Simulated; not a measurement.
**Molecular dynamics of C3H9NSn (part 1 of 4)**

System: C3H9NSn.
Method: RKS PBE/def2-SVP.

It belongs to a series of runs on one base structure; here: dynamics from the highest image of the converged band. Figures and captions count atoms from 1; the log counts them from 0 in places.

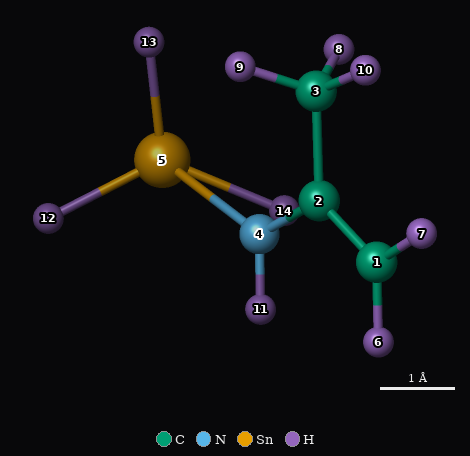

**Figure 1.** The starting structure (ball-and-stick view, seen at an oblique angle; atoms are numbered from 1 in the order of the input). Sticks mark near contacts.

### Input file
```yaml
crystal:
  periodic: [false, false, false]
  atoms:
    - { symbol: C, position_ang: [-1.186212, 0.603801, 1.709495] }
    - { symbol: C, position_ang: [-0.467747, 0.347616, 0.578638] }
    - { symbol: C, position_ang: [-0.399851, 1.331311, -0.562073] }
    - { symbol: "N", position_ang: [0.245743, -0.833591, 0.392445] }
    - { symbol: Sn, position_ang: [1.649602, -1.610519, -1.214332] }
    - { symbol: H, position_ang: [-1.234407, -0.120154, 2.53825] }
    - { symbol: H, position_ang: [-1.757016, 1.536644, 1.813169] }
    - { symbol: H, position_ang: [0.649685, 1.63646, -0.765589] }
    - { symbol: H, position_ang: [-0.789523, 0.882294, -1.499807] }
    - { symbol: H, position_ang: [-0.985737, 2.242153, -0.341298] }
    - { symbol: H, position_ang: [0.129705, -1.499171, 1.167193] }
    - { symbol: H, position_ang: [0.90323, -3.140376, -1.65472] }
    - { symbol: H, position_ang: [1.301837, -0.523921, -2.537392] }
    - { symbol: H, position_ang: [1.927793, -0.881847, 0.404923] }
basis:
  gaussian: { orbitals: def2-SVP }
hamiltonian:
  xc: pbe
md:
  timestep: 0.5
  n_steps: 200
  ensemble: nve
  temperature: 300.0
  initial_velocities: maxwell_boltzmann
  seed: 12580
```

Machine: 2 threads of Intel Xeon (Granite Rapids), 16 GiB of memory available, shared host.

Run as:
```bash
dft run input.yaml --threads 2 --pin off --max-ram 3072MiB --backend cpu --events-out ev --progress --plain --runs-dir out
```

### What the program printed
```
Engine: dft, x86_64-unknown-linux-gnu
Functional definition: PBE
  parameter kappa = 0.804
  parameter beta = 0.06672455060314922
  exchange = pbe_x(kappa = kappa, mu = beta*pi^2/3)
  correlation = pbe_c(beta = beta)
1459 factors; their error is unknown
mean field evaluation 1: about -10550.4644 eV, gradient 7.7e1 eV
mean field evaluation 2: about -10392.5821 eV, gradient 2.0e2 eV
mean field evaluation 4: about -10564.1699 eV, gradient 2.9e1 eV
mean field evaluation 8: about -10566.4239 eV, gradient 9.2e-1 eV
mean field evaluation 16: about -10566.3641 eV, gradient 1.7e-3 eV
mean field -10566.36414750 eV, -388.3067202819 hartree, gradient 2.4e-5 eV, S^2 0.000000; 0 other end points of the search recorded, 0 dependent functions left out
the calculation of the forces begins
reference -10566.36419021 eV, -388.3067218513 hartree; 28, 28 occupied and 99, 99 virtual orbitals, 1459 factors
md step     0: t =     0.00 fs  T =   300.0 K  F+E_penalty+E_count = -10566.36414750 eV  E_kin = 0.465336 eV  conserved = -10565.89881151 eV  (33 SCF iters)
these checks for a lower state are left out or cut short: starts, cluster_reference, orbital_swaps, neighbouring_geometries, increment
1459 factors; their error is unknown
mean field -10566.35240823 eV, -388.3062888715 hartree, gradient 1.3e-5 eV, S^2 0.000000; 0 other end points of the search recorded, 0 dependent functions left out
the calculation of the forces begins
reference -10566.35245093 eV, -388.3062904407 hartree; 28, 28 occupied and 99, 99 virtual orbitals, 1459 factors
md step     1: t =     0.50 fs  T =   292.5 K  F+E_penalty+E_count = -10566.35240823 eV  E_kin = 0.453721 eV  conserved = -10565.89868713 eV  (34 SCF iters)
[... from here on the SCF iterations and repeated set-up lines of each step are left out, up to the last step ...]
md step     2: t =     1.00 fs  T =   271.9 K  F+E_penalty+E_count = -10566.31986795 eV  E_kin = 0.421712 eV  conserved = -10565.89815633 eV  (33 SCF iters)
md step     3: t =     1.50 fs  T =   243.5 K  F+E_penalty+E_count = -10566.27511426 eV  E_kin = 0.377756 eV  conserved = -10565.89735832 eV  (34 SCF iters)
md step     4: t =     2.00 fs  T =   215.4 K  F+E_penalty+E_count = -10566.23070377 eV  E_kin = 0.334115 eV  conserved = -10565.89658839 eV  (34 SCF iters)
md step     5: t =     2.50 fs  T =   195.0 K  F+E_penalty+E_count = -10566.19860475 eV  E_kin = 0.302431 eV  conserved = -10565.89617372 eV  (34 SCF iters)
md step     6: t =     3.00 fs  T =   186.3 K  F+E_penalty+E_count = -10566.18525594 eV  E_kin = 0.288968 eV  conserved = -10565.89628809 eV  (34 SCF iters)
md step     7: t =     3.50 fs  T =   188.3 K  F+E_penalty+E_count = -10566.18896195 eV  E_kin = 0.292119 eV  conserved = -10565.89684267 eV  (34 SCF iters)
md step     8: t =     4.00 fs  T =   195.8 K  F+E_penalty+E_count = -10566.20120667 eV  E_kin = 0.303660 eV  conserved = -10565.89754694 eV  (34 SCF iters)
md step     9: t =     4.50 fs  T =   201.7 K  F+E_penalty+E_count = -10566.21100003 eV  E_kin = 0.312913 eV  conserved = -10565.89808707 eV  (34 SCF iters)
md step    10: t =     5.00 fs  T =   200.8 K  F+E_penalty+E_count = -10566.20967309 eV  E_kin = 0.311396 eV  conserved = -10565.89827758 eV  (34 SCF iters)
md step    11: t =     5.50 fs  T =   190.7 K  F+E_penalty+E_count = -10566.19384759 eV  E_kin = 0.295747 eV  conserved = -10565.89810080 eV  (35 SCF iters)
md step    12: t =     6.00 fs  T =   172.9 K  F+E_penalty+E_count = -10566.16586632 eV  E_kin = 0.268205 eV  conserved = -10565.89766151 eV  (35 SCF iters)
md step    13: t =     6.50 fs  T =   151.6 K  F+E_penalty+E_count = -10566.13229388 eV  E_kin = 0.235181 eV  conserved = -10565.89711238 eV  (35 SCF iters)
md step    14: t =     7.00 fs  T =   132.1 K  F+E_penalty+E_count = -10566.10157446 eV  E_kin = 0.204976 eV  conserved = -10565.89659840 eV  (35 SCF iters)
md step    15: t =     7.50 fs  T =   119.6 K  F+E_penalty+E_count = -10566.08173341 eV  E_kin = 0.185506 eV  conserved = -10565.89622694 eV  (34 SCF iters)
md step    16: t =     8.00 fs  T =   117.7 K  F+E_penalty+E_count = -10566.07862408 eV  E_kin = 0.182565 eV  conserved = -10565.89605931 eV  (34 SCF iters)
md step    17: t =     8.50 fs  T =   128.2 K  F+E_penalty+E_count = -10566.09489919 eV  E_kin = 0.198786 eV  conserved = -10565.89611295 eV  (34 SCF iters)
md step    18: t =     9.00 fs  T =   150.4 K  F+E_penalty+E_count = -10566.12970889 eV  E_kin = 0.233344 eV  conserved = -10565.89636458 eV  (34 SCF iters)
md step    19: t =     9.50 fs  T =   182.0 K  F+E_penalty+E_count = -10566.17907280 eV  E_kin = 0.282318 eV  conserved = -10565.89675457 eV  (33 SCF iters)
md step    20: t =    10.00 fs  T =   219.0 K  F+E_penalty+E_count = -10566.23686682 eV  E_kin = 0.339678 eV  conserved = -10565.89718904 eV  (33 SCF iters)
md step    21: t =    10.50 fs  T =   257.1 K  F+E_penalty+E_count = -10566.29637159 eV  E_kin = 0.398826 eV  conserved = -10565.89754549 eV  (34 SCF iters)
md step    22: t =    11.00 fs  T =   293.1 K  F+E_penalty+E_count = -10566.35226230 eV  E_kin = 0.454572 eV  conserved = -10565.89769008 eV  (33 SCF iters)
md step    23: t =    11.50 fs  T =   325.7 K  F+E_penalty+E_count = -10566.40272733 eV  E_kin = 0.505207 eV  conserved = -10565.89752049 eV  (32 SCF iters)
md step    24: t =    12.00 fs  T =   357.2 K  F+E_penalty+E_count = -10566.45104515 eV  E_kin = 0.554007 eV  conserved = -10565.89703771 eV  (32 SCF iters)
md step    25: t =    12.50 fs  T =   392.7 K  F+E_penalty+E_count = -10566.50553560 eV  E_kin = 0.609099 eV  conserved = -10565.89643675 eV  (32 SCF iters)
md step    26: t =    13.00 fs  T =   438.7 K  F+E_penalty+E_count = -10566.57659342 eV  E_kin = 0.680413 eV  conserved = -10565.89618008 eV  (32 SCF iters)
md step    27: t =    13.50 fs  T =   498.3 K  F+E_penalty+E_count = -10566.66991653 eV  E_kin = 0.772938 eV  conserved = -10565.89697886 eV  (32 SCF iters)
md step    28: t =    14.00 fs  T =   565.4 K  F+E_penalty+E_count = -10566.77656229 eV  E_kin = 0.877001 eV  conserved = -10565.89956143 eV  (32 SCF iters)
md step    29: t =    14.50 fs  T =   618.7 K  F+E_penalty+E_count = -10566.86376019 eV  E_kin = 0.959752 eV  conserved = -10565.90400782 eV  (32 SCF iters)
md step    30: t =    15.00 fs  T =   624.4 K  F+E_penalty+E_count = -10566.87691081 eV  E_kin = 0.968547 eV  conserved = -10565.90836404 eV  (31 SCF iters)
md step    31: t =    15.50 fs  T =   557.1 K  F+E_penalty+E_count = -10566.77182895 eV  E_kin = 0.864198 eV  conserved = -10565.90763046 eV  (31 SCF iters)
md step    32: t =    16.00 fs  T =   442.6 K  F+E_penalty+E_count = -10566.58463820 eV  E_kin = 0.686591 eV  conserved = -10565.89804764 eV  (31 SCF iters)
md step    33: t =    16.50 fs  T =   374.6 K  F+E_penalty+E_count = -10566.46892958 eV  E_kin = 0.581057 eV  conserved = -10565.88787283 eV  (33 SCF iters)
md step    34: t =    17.00 fs  T =   437.1 K  F+E_penalty+E_count = -10566.56930017 eV  E_kin = 0.677981 eV  conserved = -10565.89131887 eV  (32 SCF iters)
md step    35: t =    17.50 fs  T =   601.7 K  F+E_penalty+E_count = -10566.83690611 eV  E_kin = 0.933318 eV  conserved = -10565.90358806 eV  (33 SCF iters)
md step    36: t =    18.00 fs  T =   760.9 K  F+E_penalty+E_count = -10567.09051194 eV  E_kin = 1.180313 eV  conserved = -10565.91019876 eV  (32 SCF iters)
md step    37: t =    18.50 fs  T =   841.0 K  F+E_penalty+E_count = -10567.21340210 eV  E_kin = 1.304566 eV  conserved = -10565.90883659 eV  (32 SCF iters)
md step    38: t =    19.00 fs  T =   837.6 K  F+E_penalty+E_count = -10567.20368004 eV  E_kin = 1.299179 eV  conserved = -10565.90450120 eV  (32 SCF iters)
md step    39: t =    19.50 fs  T =   781.2 K  F+E_penalty+E_count = -10567.11234908 eV  E_kin = 1.211668 eV  conserved = -10565.90068157 eV  (32 SCF iters)
md step    40: t =    20.00 fs  T =   704.1 K  F+E_penalty+E_count = -10566.99047388 eV  E_kin = 1.092178 eV  conserved = -10565.89829579 eV  (33 SCF iters)
md step    41: t =    20.50 fs  T =   628.3 K  F+E_penalty+E_count = -10566.87162301 eV  E_kin = 0.974497 eV  conserved = -10565.89712570 eV  (32 SCF iters)
md step    42: t =    21.00 fs  T =   564.7 K  F+E_penalty+E_count = -10566.77270814 eV  E_kin = 0.875986 eV  conserved = -10565.89672183 eV  (33 SCF iters)
md step    43: t =    21.50 fs  T =   517.7 K  F+E_penalty+E_count = -10566.69970634 eV  E_kin = 0.803021 eV  conserved = -10565.89668581 eV  (33 SCF iters)
md step    44: t =    22.00 fs  T =   487.8 K  F+E_penalty+E_count = -10566.65331172 eV  E_kin = 0.756595 eV  conserved = -10565.89671660 eV  (33 SCF iters)
md step    45: t =    22.50 fs  T =   475.0 K  F+E_penalty+E_count = -10566.63340394 eV  E_kin = 0.736797 eV  conserved = -10565.89660713 eV  (33 SCF iters)
md step    46: t =    23.00 fs  T =   480.9 K  F+E_penalty+E_count = -10566.64213729 eV  E_kin = 0.745873 eV  conserved = -10565.89626459 eV  (33 SCF iters)
md step    47: t =    23.50 fs  T =   509.0 K  F+E_penalty+E_count = -10566.68526774 eV  E_kin = 0.789513 eV  conserved = -10565.89575503 eV  (32 SCF iters)
md step    48: t =    24.00 fs  T =   564.5 K  F+E_penalty+E_count = -10566.77102060 eV  E_kin = 0.875666 eV  conserved = -10565.89535484 eV  (32 SCF iters)
md step    49: t =    24.50 fs  T =   651.3 K  F+E_penalty+E_count = -10566.90580993 eV  E_kin = 1.010245 eV  conserved = -10565.89556534 eV  (32 SCF iters)
md step    50: t =    25.00 fs  T =   767.0 K  F+E_penalty+E_count = -10567.08674677 eV  E_kin = 1.189688 eV  conserved = -10565.89705860 eV  (32 SCF iters)
md step    51: t =    25.50 fs  T =   897.1 K  F+E_penalty+E_count = -10567.29203857 eV  E_kin = 1.391521 eV  conserved = -10565.90051763 eV  (32 SCF iters)
md step    52: t =    26.00 fs  T =  1009.6 K  F+E_penalty+E_count = -10567.47222938 eV  E_kin = 1.566029 eV  conserved = -10565.90620011 eV  (32 SCF iters)
md step    53: t =    26.50 fs  T =  1055.6 K  F+E_penalty+E_count = -10567.54999979 eV  E_kin = 1.637382 eV  conserved = -10565.91261740 eV  (32 SCF iters)
md step    54: t =    27.00 fs  T =   989.1 K  F+E_penalty+E_count = -10567.44852829 eV  E_kin = 1.534252 eV  conserved = -10565.91427615 eV  (32 SCF iters)
md step    55: t =    27.50 fs  T =   819.4 K  F+E_penalty+E_count = -10567.17459244 eV  E_kin = 1.270971 eV  conserved = -10565.90362158 eV  (32 SCF iters)
md step    56: t =    28.00 fs  T =   659.1 K  F+E_penalty+E_count = -10566.90878764 eV  E_kin = 1.022360 eV  conserved = -10565.88642739 eV  (33 SCF iters)
md step    57: t =    28.50 fs  T =   652.4 K  F+E_penalty+E_count = -10566.89773857 eV  E_kin = 1.011877 eV  conserved = -10565.88586110 eV  (31 SCF iters)
md step    58: t =    29.00 fs  T =   804.1 K  F+E_penalty+E_count = -10567.14964282 eV  E_kin = 1.247293 eV  conserved = -10565.90235024 eV  (33 SCF iters)
md step    59: t =    29.50 fs  T =   977.0 K  F+E_penalty+E_count = -10567.42850475 eV  E_kin = 1.515477 eV  conserved = -10565.91302748 eV  (32 SCF iters)
md step    60: t =    30.00 fs  T =  1058.6 K  F+E_penalty+E_count = -10567.55390734 eV  E_kin = 1.642032 eV  conserved = -10565.91187560 eV  (32 SCF iters)
md step    61: t =    30.50 fs  T =  1035.1 K  F+E_penalty+E_count = -10567.51181906 eV  E_kin = 1.605624 eV  conserved = -10565.90619491 eV  (33 SCF iters)
md step    62: t =    31.00 fs  T =   945.8 K  F+E_penalty+E_count = -10567.36828880 eV  E_kin = 1.467058 eV  conserved = -10565.90123062 eV  (32 SCF iters)
md step    63: t =    31.50 fs  T =   832.9 K  F+E_penalty+E_count = -10567.19017596 eV  E_kin = 1.291952 eV  conserved = -10565.89822379 eV  (32 SCF iters)
md step    64: t =    32.00 fs  T =   724.5 K  F+E_penalty+E_count = -10567.02054310 eV  E_kin = 1.123769 eV  conserved = -10565.89677384 eV  (33 SCF iters)
md step    65: t =    32.50 fs  T =   634.9 K  F+E_penalty+E_count = -10566.88105580 eV  E_kin = 0.984825 eV  conserved = -10565.89623110 eV  (33 SCF iters)
md step    66: t =    33.00 fs  T =   570.1 K  F+E_penalty+E_count = -10566.78031815 eV  E_kin = 0.884233 eV  conserved = -10565.89608514 eV  (33 SCF iters)
md step    67: t =    33.50 fs  T =   531.9 K  F+E_penalty+E_count = -10566.72108495 eV  E_kin = 0.825077 eV  conserved = -10565.89600779 eV  (33 SCF iters)
md step    68: t =    34.00 fs  T =   521.7 K  F+E_penalty+E_count = -10566.70508560 eV  E_kin = 0.809256 eV  conserved = -10565.89582936 eV  (33 SCF iters)
md step    69: t =    34.50 fs  T =   541.5 K  F+E_penalty+E_count = -10566.73551589 eV  E_kin = 0.839975 eV  conserved = -10565.89554056 eV  (32 SCF iters)
md step    70: t =    35.00 fs  T =   594.2 K  F+E_penalty+E_count = -10566.81707470 eV  E_kin = 0.921743 eV  conserved = -10565.89533201 eV  (33 SCF iters)
md step    71: t =    35.50 fs  T =   681.7 K  F+E_penalty+E_count = -10566.95298980 eV  E_kin = 1.057343 eV  conserved = -10565.89564678 eV  (33 SCF iters)
md step    72: t =    36.00 fs  T =   800.2 K  F+E_penalty+E_count = -10567.13839767 eV  E_kin = 1.241205 eV  conserved = -10565.89719276 eV  (32 SCF iters)
md step    73: t =    36.50 fs  T =   934.4 K  F+E_penalty+E_count = -10567.35023599 eV  E_kin = 1.449422 eV  conserved = -10565.90081368 eV  (32 SCF iters)
md step    74: t =    37.00 fs  T =  1050.4 K  F+E_penalty+E_count = -10567.53629459 eV  E_kin = 1.629346 eV  conserved = -10565.90694908 eV  (32 SCF iters)
md step    75: t =    37.50 fs  T =  1095.3 K  F+E_penalty+E_count = -10567.61291178 eV  E_kin = 1.698934 eV  conserved = -10565.91397827 eV  (32 SCF iters)
md step    76: t =    38.00 fs  T =  1019.2 K  F+E_penalty+E_count = -10567.49642406 eV  E_kin = 1.580957 eV  conserved = -10565.91546735 eV  (32 SCF iters)
md step    77: t =    38.50 fs  T =   836.4 K  F+E_penalty+E_count = -10567.20019140 eV  E_kin = 1.297392 eV  conserved = -10565.90279950 eV  (32 SCF iters)
md step    78: t =    39.00 fs  T =   677.8 K  F+E_penalty+E_count = -10566.93536657 eV  E_kin = 1.051299 eV  conserved = -10565.88406726 eV  (33 SCF iters)
md step    79: t =    39.50 fs  T =   697.4 K  F+E_penalty+E_count = -10566.96770643 eV  E_kin = 1.081693 eV  conserved = -10565.88601346 eV  (31 SCF iters)
md step    80: t =    40.00 fs  T =   880.4 K  F+E_penalty+E_count = -10567.27076205 eV  E_kin = 1.365632 eV  conserved = -10565.90513025 eV  (33 SCF iters)
md step    81: t =    40.50 fs  T =  1066.0 K  F+E_penalty+E_count = -10567.56879327 eV  E_kin = 1.653517 eV  conserved = -10565.91527667 eV  (32 SCF iters)
md step    82: t =    41.00 fs  T =  1141.3 K  F+E_penalty+E_count = -10567.68290866 eV  E_kin = 1.770274 eV  conserved = -10565.91263440 eV  (32 SCF iters)
md step    83: t =    41.50 fs  T =  1104.0 K  F+E_penalty+E_count = -10567.61848008 eV  E_kin = 1.712400 eV  conserved = -10565.90608046 eV  (32 SCF iters)
md step    84: t =    42.00 fs  T =  1001.9 K  F+E_penalty+E_count = -10567.45488998 eV  E_kin = 1.554055 eV  conserved = -10565.90083500 eV  (32 SCF iters)
md step    85: t =    42.50 fs  T =   880.8 K  F+E_penalty+E_count = -10567.26404492 eV  E_kin = 1.366241 eV  conserved = -10565.89780381 eV  (32 SCF iters)
md step    86: t =    43.00 fs  T =   769.5 K  F+E_penalty+E_count = -10567.08994077 eV  E_kin = 1.193548 eV  conserved = -10565.89639274 eV  (32 SCF iters)
md step    87: t =    43.50 fs  T =   682.1 K  F+E_penalty+E_count = -10566.95392596 eV  E_kin = 1.058036 eV  conserved = -10565.89589009 eV  (33 SCF iters)
md step    88: t =    44.00 fs  T =   624.2 K  F+E_penalty+E_count = -10566.86405854 eV  E_kin = 0.968265 eV  conserved = -10565.89579373 eV  (33 SCF iters)
md step    89: t =    44.50 fs  T =   597.3 K  F+E_penalty+E_count = -10566.82228295 eV  E_kin = 0.926473 eV  conserved = -10565.89581003 eV  (33 SCF iters)
md step    90: t =    45.00 fs  T =   601.5 K  F+E_penalty+E_count = -10566.82879394 eV  E_kin = 0.932991 eV  conserved = -10565.89580268 eV  (33 SCF iters)
md step    91: t =    45.50 fs  T =   637.1 K  F+E_penalty+E_count = -10566.88407377 eV  E_kin = 0.988295 eV  conserved = -10565.89577835 eV  (32 SCF iters)
md step    92: t =    46.00 fs  T =   704.5 K  F+E_penalty+E_count = -10566.98874028 eV  E_kin = 1.092818 eV  conserved = -10565.89592229 eV  (33 SCF iters)
md step    93: t =    46.50 fs  T =   802.0 K  F+E_penalty+E_count = -10567.14067836 eV  E_kin = 1.244004 eV  conserved = -10565.89667464 eV  (33 SCF iters)
md step    94: t =    47.00 fs  T =   921.8 K  F+E_penalty+E_count = -10567.32851886 eV  E_kin = 1.429751 eV  conserved = -10565.89876818 eV  (33 SCF iters)
md step    95: t =    47.50 fs  T =  1043.3 K  F+E_penalty+E_count = -10567.52136714 eV  E_kin = 1.618321 eV  conserved = -10565.90304597 eV  (32 SCF iters)
md step    96: t =    48.00 fs  T =  1127.5 K  F+E_penalty+E_count = -10567.65847972 eV  E_kin = 1.748864 eV  conserved = -10565.90961571 eV  (32 SCF iters)
md step    97: t =    48.50 fs  T =  1120.1 K  F+E_penalty+E_count = -10567.65299425 eV  E_kin = 1.737375 eV  conserved = -10565.91561917 eV  (32 SCF iters)
md step    98: t =    49.00 fs  T =   985.4 K  F+E_penalty+E_count = -10567.44146467 eV  E_kin = 1.528431 eV  conserved = -10565.91303341 eV  (32 SCF iters)
md step    99: t =    49.50 fs  T =   774.2 K  F+E_penalty+E_count = -10567.09708167 eV  E_kin = 1.200852 eV  conserved = -10565.89622940 eV  (32 SCF iters)
md step   100: t =    50.00 fs  T =   642.7 K  F+E_penalty+E_count = -10566.87894660 eV  E_kin = 0.996921 eV  conserved = -10565.88202606 eV  (32 SCF iters)
md step   101: t =    50.50 fs  T =   704.1 K  F+E_penalty+E_count = -10566.98412893 eV  E_kin = 1.092123 eV  conserved = -10565.89200583 eV  (33 SCF iters)
md step   102: t =    51.00 fs  T =   880.5 K  F+E_penalty+E_count = -10567.27554247 eV  E_kin = 1.365722 eV  conserved = -10565.90982013 eV  (32 SCF iters)
md step   103: t =    51.50 fs  T =  1012.1 K  F+E_penalty+E_count = -10567.48478768 eV  E_kin = 1.569902 eV  conserved = -10565.91488616 eV  (32 SCF iters)
md step   104: t =    52.00 fs  T =  1026.6 K  F+E_penalty+E_count = -10567.50248418 eV  E_kin = 1.592357 eV  conserved = -10565.91012678 eV  (32 SCF iters)
md step   105: t =    52.50 fs  T =   945.6 K  F+E_penalty+E_count = -10567.37056536 eV  E_kin = 1.466774 eV  conserved = -10565.90379143 eV  (32 SCF iters)
```

Run time: the PBE/def2-SVP dynamics run behind this (14 atoms in its input) took 4.5 min on 2 threads of Intel Xeon 6975P-C (Granite Rapids). The machine was shared, so the time is rough. The program was a development build.
